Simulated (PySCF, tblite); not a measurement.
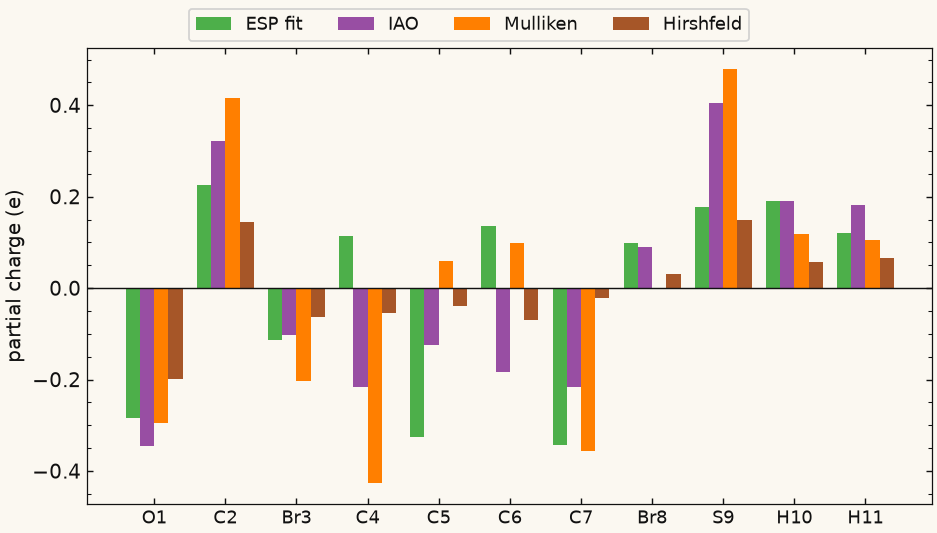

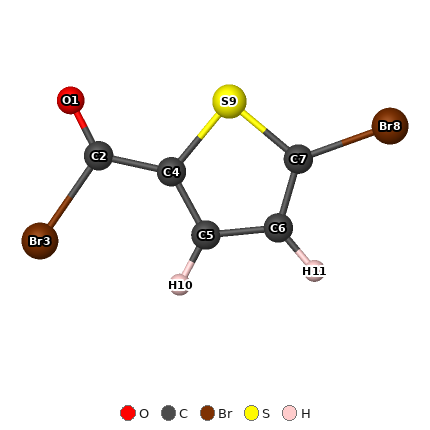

Atomic charges of C₅H₂Br₂OS, SMILES O=C(Br)c1ccc(Br)s1 by 4 schemes, PBE0/pcSseg-1 with PySCF 2.14.0, at a GFN2-xTB geometry (a minimum by its frequencies).

Which atom is the most negative in each scheme?

Answer. ESP fit: C7 (−0.34 e); IAO: O1 (−0.35 e); Mulliken: C4 (−0.43 e); Hirshfeld: O1 (−0.20 e).

Which scheme gives the smallest charges overall?

Answer. Hirshfeld: mean absolute charge Hirshfeld 0.08, ESP fit 0.19, IAO 0.22, Mulliken 0.23 e.

Known limits of this run: the tight-binding geometry is rougher than a DFT one and adds to the error; one conformer of a flexible molecule.

Timing: one of the runs behind this, the PBE0/pcSseg-1 NMR shielding run (11 atoms in its input), took 2.6 min on one thread (processor not recorded).
